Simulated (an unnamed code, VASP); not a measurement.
# MoSeS (Janus MoSSe monolayer): VASP beside the unnamed code

Wanted: the spread between two codes on one cell, functional and k mesh.

Main program and level: unnamed code; plane waves, with VASP 6.6.1 beside it; band structure at PBE with D3(BJ), band structure at PBE with D3(BJ), spin-orbit coupling and single point at PBE with D3(BJ).

## Step 1: The structure

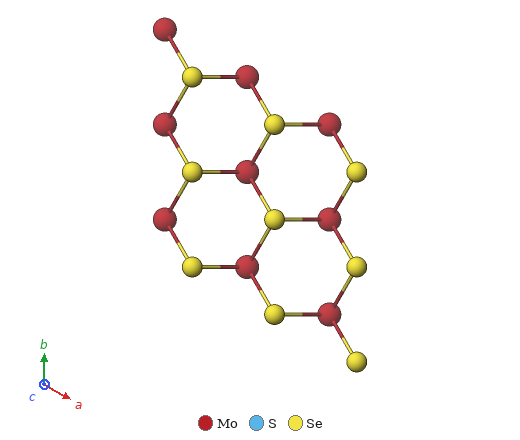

The starting structure, seen from above (molybdenum red, sulfur blue, selenium yellow). 3×3×1 cells are drawn. S lies hidden behind other atoms in this view.

The cell holds 3 atoms: 1 Mo, 1 S and 1 Se. Its edges and angles: a = 3.214 Å, b = 3.214 Å, c = 22.000 Å, α = 90.0°, β = 90.0°, γ = 120.0°. Vacuum lies along c.

## Step 2: VASP: band structure, PBE with D3(BJ)

The same path points are solved in both programs, so levels can be compared one by one.

Lines of VASP's logs that name or quote its potential files are left out.

Contents of INCAR:

```
SYSTEM = MoSeS
PREC = Normal
ENCUT = 350
EDIFF = 1E-06
NELM = 120
ISMEAR = 0
SIGMA = 0.03
LREAL = .FALSE.
ALGO = Fast
GGA = PE
IVDW = 12
NBANDS = 15
LASPH = .TRUE.
LORBIT = 11
LWAVE = .FALSE.
LCHARG = .TRUE.
IDIPOL = 3
LDIPOL = .TRUE.
DIPOL = 0.5 0.5 0.5
LVHAR = .TRUE.
LVACPOTAV = .TRUE.
NEDOS = 1500
LELF = .TRUE.
```

Contents of POSCAR:

```
MoSeS
1.0
    3.2137633505      0.0000000000      0.0000000000
   -1.6068816753      2.7832007033      0.0000000000
    0.0000000000      0.0000000000     22.0000000000
Mo S Se
1 1 1
Direct
    0.3333333333      0.6666666667      0.4973448725
    0.6666666667      0.3333333333      0.4275546304
    0.6666666667      0.3333333333      0.5751004972
```

Contents of KPOINTS:

```
Automatic mesh
0
Gamma
12 12 1
0 0 0
```

Contents of KPOINTS_OPT:

```
Line mode
14
Line-mode
Reciprocal
  0.00000000   0.00000000   0.00000000 GAMMA
  0.50000000   0.00000000   0.00000000 M

  0.50000000   0.00000000   0.00000000 M
  0.33333333   0.33333333   0.00000000 K

  0.33333333   0.33333333   0.00000000 K
  0.00000000   0.00000000   0.00000000 GAMMA
```

PAW data sets: Mo, S and Se (PBE family, release 64).

The run is started by

```console
$ mpirun -np 4 vasp_std
```

Numbers of over 12 decimals in the logs are rounded to 6 here.

The log of the run:

```text
[banner, memory and clock lines left out]
running    4 mpi-ranks, on    1 nodes
 distrk:  each k-point on    4 cores,    1 groups
 distr:  one band on    1 cores,    4 groups

 POSCAR found type information on POSCAR MoS Se
 POSCAR found :  3 types and       3 ions
 LDA part: xc-table for (Slater+PW92), standard interpolation
|                                                                             |
|           W    W    AA    RRRRR   N    N  II  N    N   GGGG   !!!           |
|           W    W   A  A   R    R  NN   N  II  NN   N  G    G  !!!           |
|           W    W  A    A  R    R  N N  N  II  N N  N  G       !!!           |
|           W WW W  AAAAAA  RRRRR   N  N N  II  N  N N  G  GGG   !            |
|           WW  WW  A    A  R   R   N   NN  II  N   NN  G    G                |
|           W    W  A    A  R    R  N    N  II  N    N   GGGG   !!!           |
|                                                                             |
|     The number of bands has been changed from the values supplied in        |
|     The orbitals not found in the WAVECAR file will be initialized with     |
|     random numbers, which is usually adequate. For correlated               |
|     calculations, however, you should redo the groundstate calculation.     |
|     I found NBANDS = 15. Now, NBANDS = 16.                                  |
|                                                                             |

 POSCAR, INCAR and KPOINTS ok, starting setup
 FFT: planning ... GRIDC
 FFT: planning ... GRID_SOFT
 FFT: planning ... GRID
 WAVECAR not read
 entering main loop
       N       E                     dE             d eps       ncg     rms          rms(c)
DAV:   1     0.106052125601E+03    0.10605E+03   -0.50274E+03   608   0.607E+02
DAV:   2    -0.119388262614E+02   -0.11799E+03   -0.10992E+03   960   0.149E+02
DAV:   3    -0.219945743162E+02   -0.10056E+02   -0.99486E+01   808   0.532E+01
DAV:   4    -0.221606991800E+02   -0.16612E+00   -0.16594E+00   776   0.813E+00
DAV:   5    -0.221647805261E+02   -0.40813E-02   -0.40811E-02   848   0.120E+00    0.222E+01
RMM:   6    -0.212017852633E+02    0.96300E+00   -0.33131E+00   696   0.916E+00    0.748E+00
RMM:   7    -0.210072044493E+02    0.19458E+00   -0.93292E-01   682   0.535E+00    0.639E+00
RMM:   8    -0.208572220942E+02    0.14998E+00   -0.52446E-01   704   0.401E+00    0.111E+00
RMM:   9    -0.208487559300E+02    0.84662E-02   -0.59681E-02   760   0.176E+00    0.331E-01
RMM:  10    -0.208463599927E+02    0.23959E-02   -0.95685E-03   725   0.599E-01    0.182E-01
RMM:  11    -0.208457458868E+02    0.61411E-03   -0.21524E-03   765   0.283E-01    0.906E-02
RMM:  12    -0.208457891202E+02   -0.43233E-04   -0.55168E-04   788   0.134E-01    0.392E-02
RMM:  13    -0.208459250099E+02   -0.13589E-03   -0.36875E-04   740   0.965E-02    0.475E-02
RMM:  14    -0.208459785920E+02   -0.53582E-04   -0.64038E-05   781   0.470E-02    0.196E-02
RMM:  15    -0.208462770542E+02   -0.29846E-03   -0.14160E-04   765   0.526E-02    0.187E-02
RMM:  16    -0.208463641873E+02   -0.87133E-04   -0.23511E-05   767   0.275E-02    0.147E-02
RMM:  17    -0.208464334195E+02   -0.69232E-04   -0.75551E-06   723   0.139E-02    0.576E-03
RMM:  18    -0.208464676255E+02   -0.34206E-04   -0.34103E-06   625   0.874E-03    0.293E-03
RMM:  19    -0.208464871660E+02   -0.19541E-04   -0.16729E-06   584   0.605E-03    0.232E-03
RMM:  20    -0.208464912014E+02   -0.40354E-05   -0.41991E-07   543   0.329E-03    0.157E-03
RMM:  21    -0.208464929383E+02   -0.17369E-05   -0.23888E-07   473   0.235E-03    0.527E-04
RMM:  22    -0.208464932132E+02   -0.27491E-06   -0.28734E-08   306   0.120E-03
|                                                                             |
|           W    W    AA    RRRRR   N    N  II  N    N   GGGG   !!!           |
|           W    W   A  A   R    R  NN   N  II  NN   N  G    G  !!!           |
|           W    W  A    A  R    R  N N  N  II  N N  N  G       !!!           |
|           W WW W  AAAAAA  RRRRR   N  N N  II  N  N N  G  GGG   !            |
|           WW  WW  A    A  R   R   N   NN  II  N   NN  G    G                |
|           W    W  A    A  R    R  N    N  II  N    N   GGGG   !!!           |
|                                                                             |
|     Did not find any points to average over, which means that no vacuum     |
|     field-free region was found. Please increase the size of  your cell     |
|     in the dimension of the dipole correction to obtain accurate            |
|     workfunction values.                                                    |
|                                                                             |

   1 F= -.21849487E+02 E0= -.21849487E+02  d E =-.131406E-11
 Start KPOINTS_OPT (optional k-point list driver)
k-point batch [1-19\42]
       N       E                     dE             ncg
DAV:   1    -0.274469105211E+03   -0.64219E+04      616
DAV:   2    -0.238441793980E+04   -0.21099E+04      960
DAV:   3    -0.256506556075E+04   -0.18065E+03      824
DAV:   4    -0.256793020364E+04   -0.28646E+01      728
DAV:   5    -0.256799511304E+04   -0.64909E-01      800
DAV:   6    -0.256799780785E+04   -0.26948E-02      784
DAV:   7    -0.256799790775E+04   -0.99903E-04      832
DAV:   8    -0.256799791191E+04   -0.41547E-05      728
DAV:   9    -0.256799791220E+04   -0.29532E-06      544
[...]
k-point batch [39-42\42]
       N       E                     dE             ncg
DAV:   1     0.691183937876E+04   -0.18964E+03      128
DAV:   2     0.652720459980E+04   -0.38463E+03      200
DAV:   3     0.649088912312E+04   -0.36315E+02      176
DAV:   4     0.648999567040E+04   -0.89345E+00      160
DAV:   5     0.648997465228E+04   -0.21018E-01      144
DAV:   6     0.648997357122E+04   -0.10811E-02      176
DAV:   7     0.648997354039E+04   -0.30834E-04      160
DAV:   8     0.648997353795E+04   -0.24403E-05      152
DAV:   9     0.648997353793E+04   -0.17773E-07       72
```

Parts of OUTCAR (step 2):

```text
ion  position               nearest neighbor table
   1  0.333  0.667  0.497-   2 2.41   2 2.41   2 2.41   3 2.52   3 2.52   3 2.52
   2  0.667  0.333  0.428-   1 2.41   1 2.41   1 2.41
   3  0.667  0.333  0.575-   1 2.52   1 2.52   1 2.52

  LATTYP: Found a hexagonal cell.
 ALAT       =     3.2137633505
 C/A-ratio  =     6.8455569377

 Subroutine GETGRP returns: Found  6 space group operations
 (whereof  6 operations were pure point group operations)

The static configuration has the point symmetry C_3v.

 Found     19 irreducible k-points:

   k-points           NKPTS =     19   k-points in BZ     NKDIM =     19   number of bands    NBANDS=     16

   dimension x,y,z NGX =    16 NGY =   16 NGZ =  108
   dimension x,y,z NGXF=    32 NGYF=   32 NGZF=  216

   ENCUT  =  350.0 eV  25.72 Ry    5.07 a.u.   4.90  4.90 33.56*2*pi/ulx,y,z

   NELECT =      18.0000    total number of electrons

 k-points in reciprocal lattice and weights: Automatic mesh
   0.00000000  0.00000000  0.00000000       0.007
   0.08333333  0.00000000  0.00000000       0.042
   0.16666667  0.00000000  0.00000000       0.042
   0.25000000  0.00000000  0.00000000       0.042
   0.33333333  0.00000000  0.00000000       0.042
   0.41666667  0.00000000  0.00000000       0.042
   0.50000000  0.00000000  0.00000000       0.021
   0.08333333  0.08333333  0.00000000       0.042
   0.16666667  0.08333333  0.00000000       0.083
[...]
0.33333333  0.25000000  0.00000000       0.083
   0.33333333  0.33333333  0.00000000       0.014

 dipolmoment           0.000000      0.000000     -0.037111 electrons x Angstroem

 average (electrostatic) potential at core
       1 -45.9363       2 -93.8346       3 -60.7122

 E-fermi :  -2.4556

 k-point     1 :       0.0000    0.0000    0.0000
  band No.  band energies     occupation
    ...
      5      -4.9999      2.00000
      6      -4.5819      2.00000
      7      -3.7214      2.00000
      8      -3.7214      2.00000
      9      -2.7056      2.00000
     10       0.3231      0.00000
     11       0.3231      0.00000
     12       0.6534      0.00000
     13       0.6534      0.00000
     14       2.1371      0.00000
    ...

 k-point     2 :       0.0833    0.0000    0.0000
  band No.  band energies     occupation
    ...
      5      -4.9178      2.00000
      6      -4.7656      2.00000
      7      -3.8602      2.00000
      8      -3.6638      2.00000
      9      -2.7289      2.00000
     10       0.1341      0.00000
     11       0.2363      0.00000
     12       0.3902      0.00000
     13       0.6039      0.00000
     14       2.3132      0.00000
    ...

 k-point     3 :       0.1667    0.0000    0.0000
  band No.  band energies     occupation
    ...
      5      -5.2790      2.00000
      6      -4.7737      2.00000
      7      -4.0943      2.00000
      8      -3.7346      2.00000
      9      -2.9073      2.00000
     10      -0.4436      0.00000
     11       0.0355      0.00000
     12       0.1357      0.00000
     13       0.8845      0.00000
     14       2.7271      0.00000
    ...

 Edisp (eV)   -1.00299

  Total      -0.01051    -0.01051    -0.06692     0.00000    -0.00000    -0.00000
  in kB      -0.08560    -0.08560    -0.54486     0.00000    -0.00000    -0.00000
  external pressure =       -0.24 kB  Pullay stress =        0.00 kB

  energy-cutoff  :      350.00
  volume of cell :      196.78
      direct lattice vectors                 reciprocal lattice vectors
     3.213763350  0.000000000  0.000000000     0.311161679  0.179649279  0.000000000
    -1.606881675  2.783200703  0.000000000     0.000000000  0.359298558  0.000000000
     0.000000000  0.000000000 22.000000000     0.000000000  0.000000000  0.045454545

 POSITION                                       TOTAL-FORCE (eV/Angst)
 -----------------------------------------------------------------------------------
     -0.00000      1.85547     10.94159        -0.000000      0.000000      0.000768
      1.60688      0.92773      9.40620         0.000000      0.000000     -0.000252
      1.60688      0.92773     12.65221        -0.000000      0.000000     -0.000516
 -----------------------------------------------------------------------------------
    total drift:                                0.000002      0.000003     -0.000309

  FREE ENERGIE OF THE ION-ELECTRON SYSTEM (eV)
  ---------------------------------------------------
  free  energy   TOTEN  =       -21.8494870958 eV

  energy  without entropy=      -21.8494870958  energy(sigma->0) =      -21.84948710

 vacuum level on the upper side and lower side of the slab         2.643         3.393

 total charge
# of ion       s       p       d       tot
------------------------------------------
    1        0.406   0.571   4.408   5.385
    2        1.362   2.331   0.000   3.694
    3        1.481   2.332   0.064   3.876
--------------------------------------------------
tot          3.249   5.234   4.472  12.955

[... 3 further parts left out ...]
```

(Continued in part 2 of 3.)

[Lines on the potential files, build, host, timing and source positions are cut from VASP's logs without a mark.]

[Logs are printed without paths, hosts, clocks, repeated set-up lines and the standing remarks that a program may print on its own settings, such as how far it seeks lower states.]

[Hosts, paths, dates, database ids (printed as entryN), source tags and the programs' standing remarks are cut or masked in the printed files.]
